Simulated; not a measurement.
**NbSiAg in the AlB2 type: lattice stability ahead of a resistivity run**

The plan: relax NbSiAg in the AlB2 type, check its phonons, and, if the lattice is stable, compute its Eliashberg function and ρ(T).

Program: an electronic-structure code. Level of theory: DFT PBE, scalar-relativistic, plane waves, PAW; PAW set soft_1. Results are calculated unless marked as measured.

The structure was built from a prototype and need not be the compound's stable phase.

## Step 1: Set-up

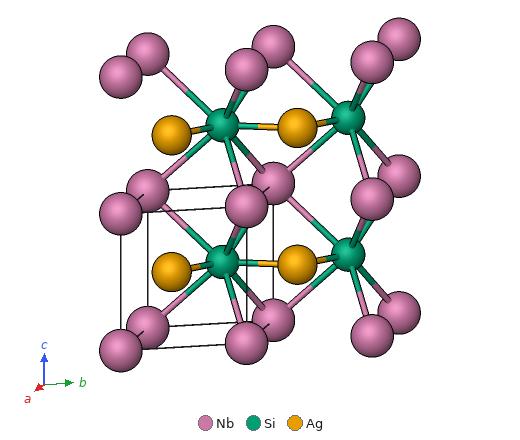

The starting structure, seen slightly off an axis (niobium pink, silicon teal, silver orange). 1×2×2 cells are drawn. Bonds to atoms that aren't drawn are left out. Some periodic images of atoms are drawn too.

## Step 2: Quick single point

One cheap point first: pressure, gap and cost.

The input, input.yaml:

```yaml
crystal:
  lattice:
    - [3.92711, 0.0, 0.0]
    - [-1.96355, 3.40098, 0.0]
    - [0.0, 0.0, 4.12346]
  atoms:
    - { symbol: Nb, position: [0.0, 0.0, 0.0] }
    - { symbol: Si, position: [0.33333333, 0.66666667, 0.5] }
    - { symbol: Ag, position: [0.66666667, 0.33333333, 0.5] }
kpoints:
  mp_grid: { grid: [6, 6, 4] }
hamiltonian:
  xc: pbe
  pseudopotentials: { kind: paw, paw: { folder: soft_1 } }
scf:
  occupations: { method: gaussian, width: 0.1 }
output:
  forces: true
  stress: true
  eigenvalues: true
```

The run is started by

```sh
$ dft run input.yaml --threads 4 --pin off --max-ram 12288MiB --backend cpu --events-out ev --progress --plain --runs-dir out
```

Numbers of over 12 decimals in the logs are rounded to 6 here.

Output:

```text
[the first part of the log is left out]
E sigma→0 (E₀):  -12777.489925 eV
Entropy (-TS):   -0.003194 eV (-1.065 meV/atom)
Fermi energy:    14.093463 eV
--- Per-component energies (eV) ---
  E_band       = -424.509841
  E_kinetic    = 872.722877
  E_local      = -3659.040243  (includes V_loc(G=0)·N_el)
  E_nonlocal   = 147.288759
  E_hartree    = 1637.869670
  E_xc         = -380.042890
  E_vxc        = -448.315633  (∫ρ·V_xc dr)
  E_paw        = -7545.352818  (= ΣΔE_a)
  E_vpaw       = -612.904620  (= ΣTr[D̂ρ^β])
  E_aug_tail   = 0.000460  (compensation charges beyond the density's cutoff)
  E_ewald      = -3850.934142
  E_smearing   = -0.003194  (= −TS)
  E_closure    = 0.000000  (closes the sum)
  Σ components = -12777.491523   (vs F -12777.491523, Δ=0.00e0)
--- Forces (eV/Å), atoms counted from 1 ---
  atom   1  Nb     0.00000000     0.00000000     0.00000000
  atom   2  Si     0.00000000     0.00000000     0.00000000
  atom   3  Ag    -0.00000000    -0.00000000    -0.00000000
  max |Σ_I F_I| component: 5.55e-17 eV/Å
--- Stress (GPa, compression-positive) ---
        5.785649      -0.000000       0.000000
       -0.000000       5.785649       0.000000
        0.000000       0.000000     -22.288660
  P = ⅓ Tr σ = -3.5725 GPa (-35.725 kbar)
--- Band table (eV; the first three rows and the last of 21) ---
  k-point 0: bands = ["-79.6098", "-43.1573", "-43.1573", "-42.8475", "-41.7170", "-17.7721", "-17.6512", "-17.6512", "3.3816", "6.8409", "6.8409", "7.8838", "8.1914", "8.1914", "12.9130", "12.9251", "13.1214", "13.1214", "14.4847", "14.4847", "17.2047", "18.4034"]
  k-point 1: bands = ["-79.6098", "-43.1572", "-43.1572", "-42.8485", "-41.7158", "-17.7853", "-17.6505", "-17.6505", "3.7161", "6.7945", "6.7945", "8.1066", "8.1301", "8.1301", "10.8003", "13.4435", "13.4435", "13.8678", "14.3401", "14.3401", "17.6837", "17.6837"]
  k-point 2: bands = ["-79.6098", "-43.1572", "-43.1572", "-42.8496", "-41.7145", "-17.7983", "-17.6497", "-17.6497", "4.1170", "6.7545", "6.7545", "8.0586", "8.0586", "8.7838", "9.0300", "14.0120", "14.0120", "14.1147", "14.1147", "14.4607", "16.8345", "16.8345"]
  k-point 20: bands = ["-79.6097", "-43.1593", "-43.1590", "-42.8479", "-41.7129", "-17.7871", "-17.6866", "-17.6841", "5.2194", "7.4759", "7.6207", "7.7529", "7.8223", "9.2454", "9.5884", "10.9210", "11.9607", "12.7618", "15.0000", "15.9662", "16.7367", "16.9511"]
```

Run time: 0.79 s. Hardware: 4 threads of Arm Neoverse V2, shared host; peak memory 0.34 GiB.

Numbers from this step:

```yaml
gap_by_band_count: 9.74e-12 eV
pressure: -3.572 GPa
volume_per_atom: 18.36 Å³/atom
metallic_on_mesh: yes
gap_on_the_k_mesh: 0 eV
```

The start is at -3.6 GPa on this mesh and has no gap.

## Step 3: Relaxation

Lattice constant and positions set the bands and the force constants, so the cell is relaxed first.

input.yaml, as its differences from that of step 2:

```diff
@@ -10,3 +10,3 @@
 kpoints:
-  mp_grid: { grid: [6, 6, 4] }
+  mp_grid: { grid: [9, 9, 8] }
 hamiltonian:
@@ -20 +20,6 @@
   eigenvalues: true
+relax:
+  adjacent_minimum: "off"
+  f_tol: 0.005
+  max_steps: 80
+  cell: { stress_tol: 0.05 }
```

Output:

```text
[...]
Crystal: 3 atoms, lattice volume = 55.073 Å³
Basis set: ecut = 420 eV, 1105 PW (Γ), exchange–correlation on 54×54×60 points (8 copies of the dense FFT grid, shifted against one another)
Bands: 22, of which v1, the nominal top of the filled ones, is band 18 counted from 1 (17 counted from 0)
Symmetry: 12 space group operations
[...]
k-points: 60 of 648 (time reversal used)
[...]
SCF iter   1: F=—  HF=-12780.257001 eV  |F-HF|=—  |Δ(HF+E_count)|=         —  Δρ=1.32e-1  dr2=1.21e1  ethr=3.10e-3  ⟨swp⟩=5.7  Hψ=5888  notcnv=0
[...]
SCF iter   8: F=-12777.510968 eV  HF=-12777.510968 eV  |F-HF|=9.01e-9  |Δ(HF+E_count)|=   1.87e-7  Δρ=9.49e-6  dr2=5.53e-8  ethr=2.78e-10  ⟨swp⟩=3.3  Hψ=5654  notcnv=0
the search or the solves at the SCF's close seem to have found levels that the self-consistency loop had missed (the run counts 1). By its estimate they hold under 1e-12 electrons; where the run keeps them, the occupations were computed again with them
SCF 1 converged in 8 iterations: F = -12777.510968 eV  dr2 = 5.53e-8
[...]
relax step   1: F+E_penalty+E_count = -12777.51096774 eV  Δ(F+E_penalty+E_count) = +0.000e0 eV  max|allowed force component| = 5.551e-17 eV/Å  Δτ_max = 0.0000 Å  P = -3.603 GPa  Ω = 55.073 Å³  (8 SCF iters, dr2 threshold 1.00e-7 eV, accepted)
Crystal: 3 atoms, lattice volume = 53.302 Å³
Basis set: ecut = 420 eV, 1057 PW (Γ), exchange–correlation on 54×54×60 points (8 copies of the dense FFT grid, shifted against one another)
[...]
iter 1 solved again at ethr=3.29e-5 eV; its pass at ethr=3.10e-3 eV (dr2=1.18e-2 eV) is discarded
[...]
SCF iter   6: F=-12777.870688 eV  HF=-12777.870688 eV  |F-HF|=5.48e-8  |Δ(HF+E_count)|=   2.27e-7  Δρ=1.42e-5  dr2=1.20e-7  ethr=8.33e-10  ⟨swp⟩=5.0  Hψ=5506  notcnv=0
SCF 2 converged in 6 iterations: F = -12777.870688 eV  dr2 = 1.20e-7
relax step   2: F+E_penalty+E_count = -12777.87068841 eV  Δ(F+E_penalty+E_count) = -3.597e-1 eV  max|allowed force component| = 1.480e-16 eV/Å  Δτ_max = 0.0000 Å  P = -2.174 GPa  Ω = 53.302 Å³  energy of the carried Pulay correction = +3.581e-4 eV  (6 SCF iters, dr2 threshold 3.00e-7 eV, accepted)
Crystal: 3 atoms, lattice volume = 51.788 Å³
Basis set: ecut = 420 eV, 997 PW (Γ), exchange–correlation on 54×54×60 points (8 copies of the dense FFT grid, shifted against one another)
[...]
SCF iter   7: F=-12778.145067 eV  HF=-12778.145067 eV  |F-HF|=4.02e-9  |Δ(HF+E_count)|=   3.48e-8  Δρ=5.41e-6  dr2=1.75e-8  ethr=8.33e-10  ⟨swp⟩=4.1  Hψ=4414  notcnv=0
SCF 3 converged in 7 iterations: F = -12778.145067 eV  dr2 = 1.75e-8
relax step   3: F+E_penalty+E_count = -12778.14506663 eV  Δ(F+E_penalty+E_count) = -2.744e-1 eV  max|allowed force component| = 1.696e-16 eV/Å  Δτ_max = 0.0000 Å  P = -0.845 GPa  Ω = 51.788 Å³  energy of the carried Pulay correction = +6.517e-4 eV  (7 SCF iters, dr2 threshold 3.00e-7 eV, accepted)
[... from here on, the SCF cycles and remarks between the steps are left out ...]
relax step   4: F+E_penalty+E_count = -12778.31860095 eV  Δ(F+E_penalty+E_count) = -1.735e-1 eV  max|allowed force component| = 1.912e-16 eV/Å  Δτ_max = 0.0000 Å  P = +0.625 GPa  Ω = 50.447 Å³  energy of the carried Pulay correction = +9.005e-4 eV  (7 SCF iters, dr2 threshold 3.00e-7 eV, accepted)
relax step   5: F+E_penalty+E_count = -12778.39840227 eV  Δ(F+E_penalty+E_count) = -7.980e-2 eV  max|allowed force component| = 2.405e-16 eV/Å  Δτ_max = 0.0000 Å  P = +0.993 GPa  Ω = 49.637 Å³  energy of the carried Pulay correction = +9.799e-4 eV  (7 SCF iters, dr2 threshold 3.00e-7 eV, accepted)
relax step   6: F+E_penalty+E_count = -12778.46493603 eV  Δ(F+E_penalty+E_count) = -6.653e-2 eV  max|allowed force component| = 1.480e-16 eV/Å  Δτ_max = 0.0000 Å  P = -0.193 GPa  Ω = 49.519 Å³  energy of the carried Pulay correction = +8.875e-4 eV  (6 SCF iters, dr2 threshold 3.00e-7 eV, accepted)
relax step   7: F+E_penalty+E_count = -12778.60752745 eV  Δ(F+E_penalty+E_count) = -1.426e-1 eV  max|allowed force component| = 1.727e-16 eV/Å  Δτ_max = 0.0000 Å  P = +1.788 GPa  Ω = 48.220 Å³  energy of the carried Pulay correction = +1.137e-3 eV  (6 SCF iters, dr2 threshold 3.00e-7 eV, accepted)
relax step   8: F+E_penalty+E_count = -12778.60043564 eV  Δ(F+E_penalty+E_count) = +7.092e-3 eV  max|allowed force component| = 7.479e-17 eV/Å  Δτ_max = 0.0000 Å  P = -1.110 GPa  Ω = 48.826 Å³  energy of the carried Pulay correction = +6.894e-4 eV  (6 SCF iters, dr2 threshold 3.00e-7 eV, rejected (line search))
relax step   9: F+E_penalty+E_count = -12778.64743392 eV  Δ(F+E_penalty+E_count) = -3.991e-2 eV  max|allowed force component| = 1.611e-16 eV/Å  Δτ_max = 0.0000 Å  P = -1.623 GPa  Ω = 49.041 Å³  energy of the carried Pulay correction = +7.606e-4 eV  (8 SCF iters, accepted)
relax step  10: F+E_penalty+E_count = -12778.65249075 eV  Δ(F+E_penalty+E_count) = -5.057e-3 eV  max|allowed force component| = 9.098e-17 eV/Å  Δτ_max = 0.0000 Å  P = -0.183 GPa  Ω = 48.559 Å³  energy of the carried Pulay correction = +9.008e-4 eV  (6 SCF iters, dr2 threshold 3.00e-7 eV, accepted)
relax step  11: F+E_penalty+E_count = -12778.65258615 eV  Δ(F+E_penalty+E_count) = -9.539e-5 eV  max|allowed force component| = 1.110e-16 eV/Å  Δτ_max = 0.0000 Å  P = +0.002 GPa  Ω = 48.499 Å³  energy of the carried Pulay correction = +9.177e-4 eV  (6 SCF iters, dr2 threshold 3.00e-7 eV, accepted)
relax step  12: F+E_penalty+E_count = -12778.65599248 eV  Δ(F+E_penalty+E_count) = -3.406e-3 eV  max|allowed force component| = 1.326e-16 eV/Å  Δτ_max = 0.0000 Å  P = +0.118 GPa  Ω = 48.499 Å³  stress off target by 1.94e-1 GPa  SCF on the basis re-selected at this cell (its energy is not comparable with the rows above)  (6 SCF iters)
relax step  13: F+E_penalty+E_count = -12778.65602530 eV  Δ(F+E_penalty+E_count) = -3.282e-5 eV  max|allowed force component| = 2.745e-16 eV/Å  Δτ_max = 0.0000 Å  P = +0.006 GPa  Ω = 48.531 Å³  energy of the carried Pulay correction = -1.293e-5 eV  (6 SCF iters, dr2 threshold 9.42e-8 eV, accepted)
[...]
SCF iter   1: F=—  HF=-12778.656037 eV  |F-HF|=—  |Δ(HF+E_count)|=         —  Δρ=2.68e-6  dr2=1.13e-9  ethr=7.65e-8  ⟨swp⟩=3.0  Hψ=8936  notcnv=0
eigensolver tolerance schedule: the retry pair's looser diagonalisation over-reported the residual by 24319.55 of it (diagonalisation noise at 1.50 of the residual, at the tolerance the schedule requests for it); recorded, not acted on — ethr = c·dr2/N_el stays at c = 1.0e-1
[...]
SCF iter   2: F=—  HF=-12778.656040 eV  |F-HF|=—  |Δ(HF+E_count)|=   2.87e-6  Δρ=1.23e-6  dr2=3.74e-10  ethr=3.14e-12  ⟨swp⟩=3.0  Hψ=2999  notcnv=0
[...]
SCF iter   8: F=-12778.656040 eV  HF=-12778.656040 eV  |F-HF|=3.64e-12  |Δ(HF+E_count)|=  3.64e-12  Δρ=9.30e-10  dr2=1.93e-16  ethr=1.00e-12  ⟨swp⟩=2.0  Hψ=3474  notcnv=0
SCF 14 converged in 8 iterations: F = -12778.656040 eV  dr2 = 1.93e-16
relax step  14: F+E_penalty+E_count = -12778.65603973 eV  Δ(F+E_penalty+E_count) = -1.443e-5 eV  max|allowed force component| = 2.529e-16 eV/Å  Δτ_max = 0.0000 Å  P = +0.006 GPa  Ω = 48.531 Å³  stress off target by 1.16e-2 GPa  SCF on the basis re-selected at this cell (its energy is not comparable with the rows above)  (8 SCF iters)
[...]
SCF converged after 8 iterations
Free energy (F): -12778.656040 eV
[...]
Internal energy: -12778.646206 eV  (E = F + TS)
E sigma→0 (E₀):  -12778.651123 eV
Entropy (-TS):   -0.009834 eV (-3.278 meV/atom)
Fermi energy:    16.556609 eV
[...]
--- Stress (GPa, compression-positive) ---
        0.011614      -0.000000       0.000000
       -0.000000       0.011614      -0.000000
        0.000000      -0.000000      -0.004332
  P = ⅓ Tr σ = 0.0063 GPa (0.063 kbar)
--- Band table (eV; the first three rows and the last of 60) ---
  k-point 0: bands = [... 14 lower, 13.5571, 13.5571, 14.0384, 17.0307, 18.6270, 18.6270, 19.3278, 19.3278]
  k-point 1: bands = [... 14 lower, 13.9201, 13.9201, 14.5258, 17.1960, 17.4142, 17.4142, 19.6835, 20.6438]
  k-point 2: bands = [... 14 lower, 14.7661, 14.7661, 15.1004, 16.2548, 16.2548, 17.5000, 18.2956, 20.6333]
  k-point 59: bands = [... 14 lower, 12.9970, 13.7622, 14.8373, 15.3076, 17.9608, 18.0430, 18.2354, 18.8683]
--- Relaxed structure (12 steps of the walk, 11 accepted, 2 SCFs on fresh bases) ---
  F+E_penalty+E_count = -12778.65603973 eV   max|allowed force component| = 2.529e-16 eV/Å   (the final SCF, on the basis selected at the relaxed cell)
  cell:  # Å, volume = 48.5310 Å³
    - [4.401696, -3.2356098581176295e-6, 0]
    - [-2.200845, 3.811982, 1.1183964617528779e-17]
    - [0, 1.3559806688238237e-17, 2.892332]
  atoms:
    - { symbol: Nb, position: [0, 0, 0] }
    - { symbol: Si, position: [0.333333, 0.666667, 0.500000] }
    - { symbol: Ag, position: [0.666667, 0.333333, 0.500000] }
```

Elapsed: 25 s, on 4 threads; peak memory 0.45 GiB.

Relaxation path:

| step | energy less that of the first step (eV) | largest force component (eV/Å) | pressure (GPa) | volume (Å³) |
| --- | --- | --- | --- | --- |
| 1 | 0.0000 | 0.0000 | -3.60 | 55.07 |
| 2 | -0.3597 | 0.0000 | -2.17 | 53.30 |
| 3 | -0.6341 | 0.0000 | -0.85 | 51.79 |
| 4 | -0.8076 | 0.0000 | 0.63 | 50.45 |
| 5 | -0.8874 | 0.0000 | 0.99 | 49.64 |
| 6 | -0.9540 | 0.0000 | -0.19 | 49.52 |
| 7 | -1.0966 | 0.0000 | 1.79 | 48.22 |
| 8 | -1.0895 | 0.0000 | -1.11 | 48.83 |
| 9 | -1.1365 | 0.0000 | -1.62 | 49.04 |
| 10 | -1.1415 | 0.0000 | -0.18 | 48.56 |
| 11 | -1.1416 | 0.0000 | 0.00 | 48.50 |
| 12* | -1.1450 | 0.0000 | 0.12 | 48.50 |
| 13 | -1.1451 | 0.0000 | 0.01 | 48.53 |
| 14* | -1.1451 | 0.0000 | 0.01 | 48.53 |

Relaxation steps marked * repeat the geometry before them on a plane-wave basis chosen anew for their cell, so energy and pressure can jump there. Relaxation step 8 was tried and not accepted.

The run keeps the 12 symmetry operations that it works with, so distortions that break them were not tested.

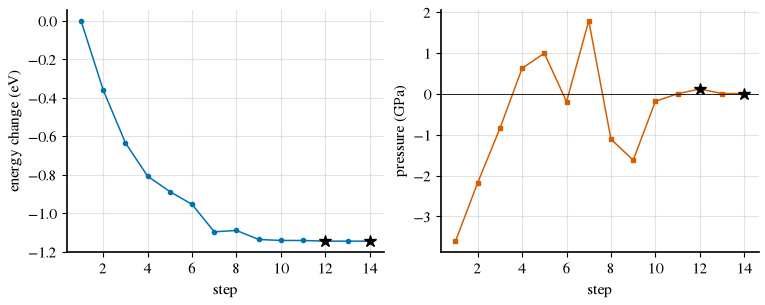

Energy and pressure along the relaxation. Stars mark steps on a basis chosen anew.

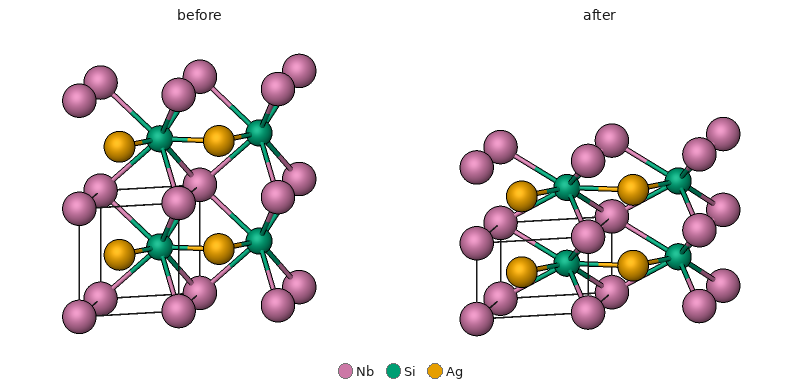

Before and after, at one scale. Bonds to atoms that aren't drawn are left out.

| cell as run | before | after | change |
| --- | --- | --- | --- |
| a (Å) | 3.927 | 4.402 | +12.1 % |
| b (Å) | 3.927 | 4.402 | +12.1 % |
| c (Å) | 4.123 | 2.892 | -29.9 % |
| volume (Å³/atom) | 18.36 | 16.18 | -11.9 % |

The relaxed structure:

```
Nb Si Ag
1.0
     4.40170    0.00000    0.00000
    -2.20085    3.81198    0.00000
     0.00000    0.00000    2.89233
Nb Si Ag
1 1 1
Cartesian
  0.0000 0.0000 0.0000
  0.0000 2.5413 1.4462
  2.2008 1.2707 1.4462
```

This step gave:

```yaml
pressure: 0.006299 GPa
volume_per_atom: 16.18 Å³/atom
```

The largest force is now zero by symmetry and the largest stress component 0.012 GPa.

## Step 4: Relaxing cell and atoms

The cell moved far, so the relaxation is started again from the new cell to confirm it.

input.yaml, the sections that differ from step 3:

```yaml
crystal:
  lattice:
    - [4.4016958398, -3.2356e-06, 0.0]
    - [-2.2008451178, 3.8119820348, 0.0]
    - [0.0, 0.0, 2.8923322712]
  atoms:
    - { symbol: Nb, position: [0.0, 0.0, 0.0] }
    - { symbol: Si, position: [0.3333333333, 0.6666666667, 0.5] }
    - { symbol: Ag, position: [0.6666666667, 0.3333333333, 0.5] }
kpoints:
  mp_grid: { grid: [9, 9, 10] }
# hamiltonian, scf, output, relax: as in step 3
```

Output:

```text
[the first part of the log is left out]
  E_vxc        = -451.336241  (∫ρ·V_xc dr)
  E_paw        = -7546.617814  (= ΣΔE_a)
  E_vpaw       = -615.094578  (= ΣTr[D̂ρ^β])
  E_aug_tail   = 0.000460  (compensation charges beyond the density's cutoff)
  E_ewald      = -4014.200894
  E_smearing   = -0.008078  (= −TS)
  E_closure    = -0.000000  (closes the sum)
  Σ components = -12778.663699   (vs F -12778.663699, Δ=0.00e0)
[...]
--- Stress (GPa, compression-positive) ---
        0.036264      -0.000000       0.000000
        0.000000       0.036264      -0.000000
        0.000000      -0.000000       0.042371
  P = ⅓ Tr σ = 0.0383 GPa (0.383 kbar)
--- Band table (eV; the first three rows and the last of 72) ---
[...]
--- Relaxed structure (3 steps of the walk, 3 accepted, 1 SCFs on fresh bases) ---
[...]
cell:  # Å, volume = 48.4947 Å³
    - [4.397350, -3.2323989109092156e-6, 0.0]
    - [-2.198672, 3.808219, 0.0]
    - [0.0, 0.0, 2.895888]
  atoms:
    - { symbol: Nb, position: [0, 0, 0.0] }
    - { symbol: Si, position: [0.333333, 0.666667, 0.500000] }
    - { symbol: Ag, position: [0.666667, 0.333333, 0.500000] }
```

Elapsed: 8 s, on 4 threads; peak memory 0.44 GiB; 30 s of CPU time.

Relaxation path:

| step | energy less that of the first step (eV) | largest force component (eV/Å) | pressure (GPa) | volume (Å³) |
| --- | --- | --- | --- | --- |
| 1 | 0.0000 | 0.0000 | -0.09 | 48.53 |
| 2 | -0.0001 | 0.0000 | -0.03 | 48.52 |
| 3 | -0.0001 | 0.0000 | 0.04 | 48.49 |
| 4 | -0.0001 | 0.0000 | 0.04 | 48.49 |

The log counts 1 steps on a newly chosen plane-wave basis, not all of them marked here; energy and pressure can jump at such steps.

| conventional cell, symmetrised | before | after | change |
| --- | --- | --- | --- |
| a (Å) | 4.402 | 4.397 | -0.1 % |
| b (Å) | 4.402 | 4.397 | -0.1 % |
| c (Å) | 2.892 | 2.896 | +0.1 % |
| volume (Å³/atom) | 16.18 | 16.16 | -0.1 % |

Final coordinates:

```xyz
3
Lattice="4.3974 0.0000 0.0000 -2.1987 3.8082 0.0000 0.0000 0.0000 2.8959" Properties=species:S:1:pos:R:3 pbc="T T T"
Nb    0.0000    0.0000    0.0000
Si    0.0000    2.5388    1.4479
Ag    2.1987    1.2694    1.4479
```

This step gave:

* pressure: 0.03830 GPa
* volume per atom: 16.16 Å³/atom

The largest force is now zero by symmetry and the largest stress component 0.042 GPa.

## Step 5: Relaxing tightly for phonons

No force is left; the cell is relaxed once more with another smearing and tight thresholds.

input.yaml, the sections that differ from step 4:

```yaml
crystal:
  lattice:
    - [4.3973503483, -3.2324e-06, 0.0]
    - [-2.1986723748, 3.8082187271, 0.0]
    - [0.0, 0.0, 2.8958880691]
  atoms:
    - { symbol: Nb, position: [0.0, 0.0, 0.0] }
    - { symbol: Si, position: [0.3333333333, 0.6666666667, 0.5] }
    - { symbol: Ag, position: [0.6666666667, 0.3333333333, 0.5] }
scf:
  occupations: { method: methfessel_paxton, width: 0.2 }
relax:
  adjacent_minimum: "off"
  f_tol: 0.001
  max_steps: 60
  cell: { stress_tol: 0.01 }
# kpoints, hamiltonian, output: as in step 4
```

Output:

```text
[the first part of the log is left out]
  E_vxc        = -451.329190  (∫ρ·V_xc dr)
  E_paw        = -7546.615880  (= ΣΔE_a)
  E_vpaw       = -615.093086  (= ΣTr[D̂ρ^β])
  E_aug_tail   = 0.000460  (compensation charges beyond the density's cutoff)
  E_ewald      = -4013.952841
  E_smearing   = 0.001365  (= −TS)
  E_closure    = -0.000000  (closes the sum)
  Σ components = -12778.658288   (vs F -12778.658288, Δ=0.00e0)
[...]
--- Stress (GPa, compression-positive) ---
        0.001626       0.000000       0.000000
        0.000000       0.001626       0.000000
        0.000000       0.000000      -0.001244
  P = ⅓ Tr σ = 0.0007 GPa (0.007 kbar)
--- Band table (eV; the first three rows and the last of 72) ---
[...]
--- Relaxed structure (3 steps of the walk, 2 accepted, 1 SCFs on fresh bases) ---
[...]
cell:  # Å, volume = 48.5040 Å³
    - [4.397575, -3.232570973266957e-6, 0.0]
    - [-2.198785, 3.808414, 0.0]
    - [0.0, 0.0, 2.896144]
  atoms:
    - { symbol: Nb, position: [0, 0, 0.0] }
    - { symbol: Si, position: [0.333333, 0.666667, 0.500000] }
    - { symbol: Ag, position: [0.666667, 0.333333, 0.500000] }
```

Elapsed: 7.7 s, on 4 threads; peak memory 0.44 GiB.

Little changed from the start: no atom moved by 0.005 Å and no cell edge by 0.1 %.

This step gave:

```
pressure        : 6.69e-4 GPa
volume per atom : 16.17 Å³/atom
```

The largest force is now zero by symmetry and the largest stress component 0.0016 GPa, small enough for phonons.

(Part 1 of 3 ends here.)

[Logs are printed without paths, hosts, clocks, repeated set-up lines and the standing remarks that a program may print on its own settings, such as how far it seeks lower states.]

[Hosts, paths, dates, database ids (printed as entryN), source tags and the programs' standing remarks are cut or masked in the printed files.]
